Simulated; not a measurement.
# Simulated STM of W(100)-c(2x2)-Au, hollow site, part 3 of 3

Wanted: filled- and empty-state images of W(100)-c(2x2)-Au, hollow site.

Plane-wave DFT, PBE, built-in PAW (the session's first sound run).

So far. Step 2 (Relaxation): The work function of the upper face is 4.68 eV. Step 3 (Images and spectra): Over the biases and setpoints the corrugation runs from 0.19 to 1.1 Å.

## 4. Varying the input

Level of this step: plane-wave DFT, PBE, built-in PAW; Tersoff-Hamann images.

A run with a changed input: it repeats the earlier run that gave the images with kpoints.mp_grid.grid from [14, 14, 1] to [4, 4, 1]; its output block differs too.

input.yaml reads:

```yaml
crystal:
  lattice:
    - [4.4689148571, 0.0, 0.0]
    - [0.0, 4.4689148571, 0.0]
    - [0.0, 0.0, 25.3798096999]
  atoms:
    - { symbol: W, position: [0.0, 0.0, 0.3349118886] }
    - { symbol: W, position: [0.5, 0.5, 0.3349118886] }
    - { symbol: W, position: [0.0, 0.5, 0.3971660985] }
    - { symbol: W, position: [0.5, 0.0, 0.3971660985] }
    - { symbol: W, position: [0.0, 0.0, 0.4597105247] }
    - { symbol: W, position: [0.5, 0.5, 0.4597105247] }
    - { symbol: W, position: [0.0, 0.5, 0.5242442148] }
    - { symbol: W, position: [0.5, 0.0, 0.5222428596] }
    - { symbol: W, position: [0.0, 0.0, 0.5823030398] }
    - { symbol: W, position: [0.5, 0.5, 0.5823030398] }
    - { symbol: Au, position: [0.5, 0.0, 0.6524923894] }
kpoints:
  mp_grid: { grid: [4, 4, 1] }
hamiltonian:
  xc: pbe
scf:
  occupations: { method: fermi_dirac, width: 0.05 }
  convergence: { dr2_threshold: 1.0e-09 }
  n_extra_bands: 23
efield:
  axis: 3
  dipole_correction: true
  ramp_position: 0.97
  ramp_width: 0.06
output:
  band_densities: [{ e_range: [-0.4, 0] }, { e_range: [0, 0.4] }]
  write_potential: true
  write_density: true
  volumetric_format: npy
```

On the command line:

```bash
$ dft run input.yaml --threads 4 --pin off --max-ram 6144MiB --backend cpu --events-out ev --progress --plain --runs-dir out
```

Numbers of over 12 decimals in the logs are rounded to 6 here.

What it wrote:

```text
[...]
Crystal: 11 atoms, lattice volume = 506.865 Å³
Basis set: ecut = 420 eV, 9965 PW (Γ)
Bands: 103, of which v1, the nominal top of the filled ones, is band 80 counted from 1 (79 counted from 0)
Symmetry: 8 space group operations
[...]
k-points: 6 of 16
[...]
SCF iter   1: F=—  HF=-116988.261006 eV  |F-HF|=—  |Δ(HF+E_count)|=         —  Δρ=6.83e-3  dr2=2.04e0  ethr=1.77e-3  p=-0.024 e·Å  D=-8.55e-3 V/Å  ΔV_dip=0.22 eV  dr2_dipole=6.98e-1  V_vac-E_F(+/−)=4.66/4.45 eV  ⟨swp⟩=8.7  Hψ=2833  notcnv=0  defer=10
[...]
SCF iter  12: F=-116988.197776 eV  HF=-116988.197776 eV  |F-HF|=6.69e-10  |Δ(HF+E_count)|=  5.82e-11  Δρ=1.60e-7  dr2=2.60e-10  ethr=1.00e-12  p=-0.043 e·Å  D=-1.54e-2 V/Å  ΔV_dip=0.39 eV  dr2_dipole=4.20e-11  V_vac-E_F(+/−)=4.63/4.24 eV  ⟨swp⟩=12.0  Hψ=2118  notcnv=0
SCF 1 converged in 12 iterations: F = -116988.197776 eV  dr2 = 2.60e-10
[...]
SCF converged after 12 iterations
Free energy (F): -116988.197776 eV
[...]
Internal energy: -116988.079380 eV  (E = F + TS)
E sigma→0 (E₀):  -116988.138578 eV
Entropy (-TS):   -0.118396 eV (-10.763 meV/atom)
Fermi energy:    4.918364 eV
Dipole field:    D = -0.015391 V/Å  (p = -0.043113 e·Å, saw-weighted, corrected)
Work function:   Φ+ = 4.6303 eV   Φ− = 4.2397 eV
[...]
--- Band table (eV; the first three rows and the last of 6) ---
  k-point 0: bands = [... 76 lower, 4.6795, 4.7997, 5.0284, 5.0284, 5.1470, 6.5163, 6.5163, 6.5319, ... 19 higher]
  k-point 1: bands = [... 76 lower, 4.4932, 4.6892, 4.9792, 5.1118, 5.5374, 5.5781, 5.7198, 5.7730, ... 19 higher]
  k-point 2: bands = [... 76 lower, 4.5063, 4.6743, 4.7737, 4.7790, 4.7816, 4.8163, 4.8919, 5.3913, ... 19 higher]
  k-point 5: bands = [... 76 lower, 4.7952, 4.8095, 5.0049, 5.0049, 5.1665, 5.7751, 5.7751, 5.8398, ... 19 higher]
--- Band densities, each state counted as filled ---
  window                                       electrons  max residual (eV)  cut levels
  e_range: [-0.4, 0]                            5.000000             3.4e-6           0
  e_range: [0, 0.4]                             3.750000             3.5e-5           0
```

Run time: 6.6 s. Hardware: 4 threads of Intel Xeon Platinum 8488C (Sapphire Rapids), shared host; peak memory 1.3 GiB.

```
                                    quantity  this run  earlier run  difference
              work function, upper face (eV)     4.630        4.684      -0.054
              work function, lower face (eV)     4.240        4.235      0.0050
               dipole along the normal (e·Å)  -0.04311     -0.04958      0.0065
              decay constant at -0.4 V (Å⁻¹)     1.347        1.223        0.12
corrugation at -0.4 V, setpoint from 3 Å (Å)    0.6425       0.4797        0.16
              decay constant at +0.4 V (Å⁻¹)     1.165        1.193      -0.028
corrugation at +0.4 V, setpoint from 3 Å (Å)    0.4804       0.5755      -0.095
```

What moves beyond 0.01 in its unit (for the dipole 0.5 % and 5e-5 e·Å, for corrugations under 0.1 Å a tenth of their size): dipole along the normal (+0.00646 e·Å), corrugation at -0.4 V, setpoint from 3 Å (+0.163 Å), decay constant at -0.4 V (+0.124 Å⁻¹), corrugation at +0.4 V, setpoint from 3 Å (-0.0951 Å) and work function, upper face (-0.0536 eV), among others.

The change shows in the results, which are not taken further.

## 5. The same run with other settings

Another changed input: it repeats the earlier run that gave the images with accuracy to medium, basis.ecutwfc to 800 eV and kpoints.mp_grid.shift to [0.5, 0.5, 0.0]; its output block differs too.

input.yaml: that of step 4 with these lines changed.

```diff
@@ -18,3 +18,3 @@
 kpoints:
-  mp_grid: { grid: [4, 4, 1] }
+  mp_grid: { grid: [14, 14, 1], shift: [0.5, 0.5, 0.0] }
 hamiltonian:
@@ -35 +35,4 @@
   volumetric_format: npy
+accuracy: medium
+basis:
+  ecutwfc: "800 eV"
```

What it wrote:

```text
[...]
Crystal: 11 atoms, lattice volume = 506.865 Å³
Basis set: ecut = 800 eV, 26089 PW (Γ)
Bands: 103, of which v1, the nominal top of the filled ones, is band 80 counted from 1 (79 counted from 0)
Symmetry: 8 space group operations
[...]
k-points: 28 of 196
[...]
SCF iter   1: F=—  HF=-116988.242258 eV  |F-HF|=—  |Δ(HF+E_count)|=         —  Δρ=8.27e-3  dr2=5.17e0  ethr=1.77e-3  p=-0.024 e·Å  D=-8.55e-3 V/Å  ΔV_dip=0.22 eV  dr2_dipole=2.14e0  V_vac-E_F(+/−)=4.62/4.40 eV  ⟨swp⟩=9.1  Hψ=13491  notcnv=0  defer=102
[...]
SCF iter  12: F=-116988.141785 eV  HF=-116988.141785 eV  |F-HF|=3.49e-10  |Δ(HF+E_count)|=  1.02e-10  Δρ=1.18e-7  dr2=1.99e-10  ethr=1.00e-12  p=-0.049 e·Å  D=-1.76e-2 V/Å  ΔV_dip=0.45 eV  dr2_dipole=2.00e-11  V_vac-E_F(+/−)=4.68/4.23 eV  ⟨swp⟩=14.1  Hψ=10268  notcnv=0
SCF 1 converged in 12 iterations: F = -116988.141785 eV  dr2 = 1.99e-10
[...]
SCF converged after 12 iterations
Free energy (F): -116988.141785 eV
[...]
Internal energy: -116988.039725 eV  (E = F + TS)
E sigma→0 (E₀):  -116988.090755 eV
Entropy (-TS):   -0.102060 eV (-9.278 meV/atom)
Fermi energy:    4.915619 eV
Dipole field:    D = -0.017638 V/Å  (p = -0.049405 e·Å, saw-weighted, corrected)
Work function:   Φ+ = 4.6821 eV   Φ− = 4.2345 eV
[...]
--- Band table (eV; the first three rows and the last of 28) ---
  k-point 0: bands = [... 76 lower, 4.5680, 4.7536, 4.8043, 5.1003, 5.3094, 6.3266, 6.3872, 6.4375, ... 19 higher]
  k-point 1: bands = [... 76 lower, 4.4735, 4.6587, 4.8338, 5.3179, 5.6164, 5.9495, 6.0499, 6.2416, ... 19 higher]
  k-point 2: bands = [... 76 lower, 4.4732, 4.6381, 4.9037, 5.5684, 5.6124, 5.7263, 5.8268, 5.8683, ... 19 higher]
  k-point 27: bands = [... 76 lower, 4.6951, 4.7145, 4.9661, 4.9785, 5.1194, 5.6447, 5.7118, 5.7948, ... 19 higher]
--- Band densities, each state counted as filled ---
  window                                       electrons  max residual (eV)  cut levels
  e_range: [-0.4, 0]                            4.326531             5.1e-6           0
  e_range: [0, 0.4]                             4.204082             3.4e-5           0
```

Wall time 1.7 min (4 threads); peak memory 5.6 GiB; 6.6 min of CPU time.

This step gave:

| Item | Value |
| --- | --- |
| energy at zero smearing | -116988.0908 eV |
| work function, upper face | 4.682 eV |
| work function, lower face | 4.234 eV |
| dipole along the normal | -0.04941 e·Å |
| decay constant at -0.4 V | 1.228 Å⁻¹ |
| decay constant at +0.4 V | 1.187 Å⁻¹ |
| step between the vacuum levels | 0.4476 eV |

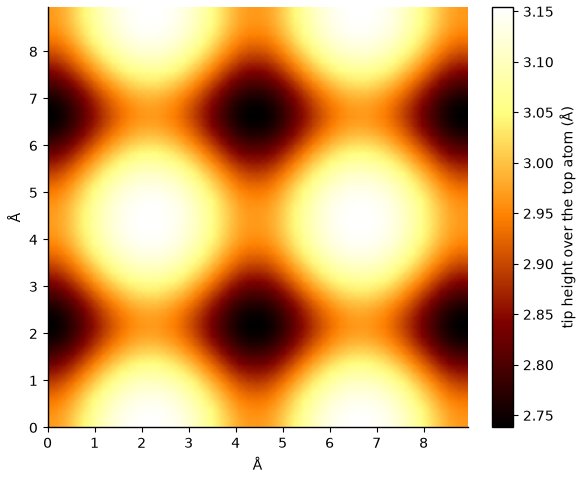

Tip height over the top atom over a1 and a2. Constant current at the density 5.509e-05 e/Å^3, sample bias -0.4 V. The cell is repeated, with its origin at the lower left corner.

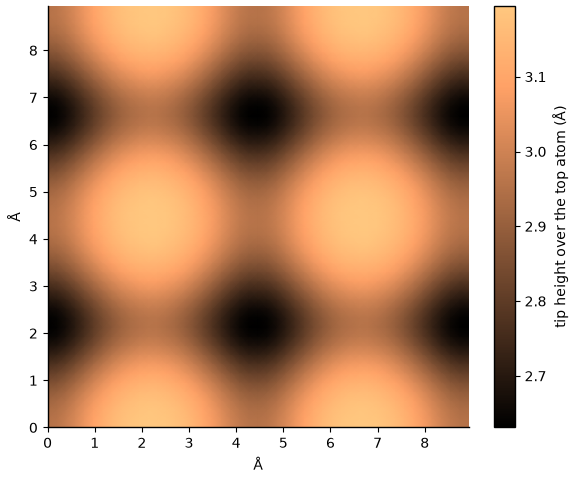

Tip height over the top atom over a1 and a2. Constant current at the density 6.352e-05 e/Å^3, sample bias +0.4 V. The cell is repeated, with its origin at the lower left corner.

```
                                    quantity  this run  earlier run  difference
              work function, upper face (eV)     4.682        4.684     -0.0018
              work function, lower face (eV)     4.234        4.235     -2.3e-4
               dipole along the normal (e·Å)  -0.04941     -0.04958      1.7e-4
              decay constant at -0.4 V (Å⁻¹)     1.228        1.223      0.0051
corrugation at -0.4 V, setpoint from 3 Å (Å)    0.4170       0.4797      -0.063
              decay constant at +0.4 V (Å⁻¹)     1.187        1.193     -0.0057
corrugation at +0.4 V, setpoint from 3 Å (Å)    0.5648       0.5755      -0.011
```

What moves beyond 0.01 in its unit (for the dipole 0.5 % and 5e-5 e·Å, for corrugations under 0.1 Å a tenth of their size): corrugation at -0.4 V, setpoint from 3 Å (-0.0627 Å) and corrugation at +0.4 V, setpoint from 3 Å (-0.0107 Å).

## 6. Summary of results

| Item | Value |
| --- | --- |
| work function | 4.68 eV |
| filled states, sample bias -0.05 V, setpoint the mean density at 3 Å | corrugation 0.72 Å, highest over Au |
| filled states, sample bias -0.05 V, setpoint the mean density at 4.5 Å | corrugation 0.34 Å, highest over Au |
| filled states, sample bias -0.4 V, setpoint the mean density at 3 Å | corrugation 0.48 Å, highest over Au |
| filled states, sample bias -0.4 V, setpoint the mean density at 4.5 Å | corrugation 0.19 Å, highest over Au |
| filled states, sample bias -1.2 V, setpoint the mean density at 3 Å | corrugation 0.85 Å, highest over Au |
| filled states, sample bias -1.2 V, setpoint the mean density at 4.5 Å | corrugation 0.41 Å, highest over Au |
| empty states, sample bias +0.05 V, setpoint the mean density at 3 Å | corrugation 1.1 Å, highest over Au |
| empty states, sample bias +0.05 V, setpoint the mean density at 4.5 Å | corrugation 0.57 Å, highest over Au |
| empty states, sample bias +0.4 V, setpoint the mean density at 3 Å | corrugation 0.58 Å, highest over Au |
| empty states, sample bias +0.4 V, setpoint the mean density at 4.5 Å | corrugation 0.28 Å, highest over Au |
| empty states, sample bias +1.2 V, setpoint the mean density at 3 Å | corrugation 0.78 Å, highest over Au |
| empty states, sample bias +1.2 V, setpoint the mean density at 4.5 Å | corrugation 0.41 Å, highest over Au |

The bright spots lie over Au in the filled states and over Au in the empty states, with corrugations from 0.19 to 1.1 Å. Between 3 and 5 Å the density falls as exp(−2κz) with κ from 1.16 to 1.26 Å⁻¹, so the current drops by a factor of 10 to 12 per ångström. Windows of 0.1 eV or less hold few states of the mesh, so their images are sensitive to sampling. The Tersoff-Hamann model takes an s-wave tip and leaves out forces between tip and sample. The in-plane cell was held at the value typed in, not relaxed. Spin-orbit coupling is left out, which matters for the bands of elements this heavy.

[Logs are printed without paths, hosts, clocks, repeated set-up lines and the standing remarks that a program may print on its own settings, such as how far it seeks lower states.]

[Hosts, paths, dates, database ids (printed as entryN), source tags and the programs' standing remarks are cut or masked in the printed files.]
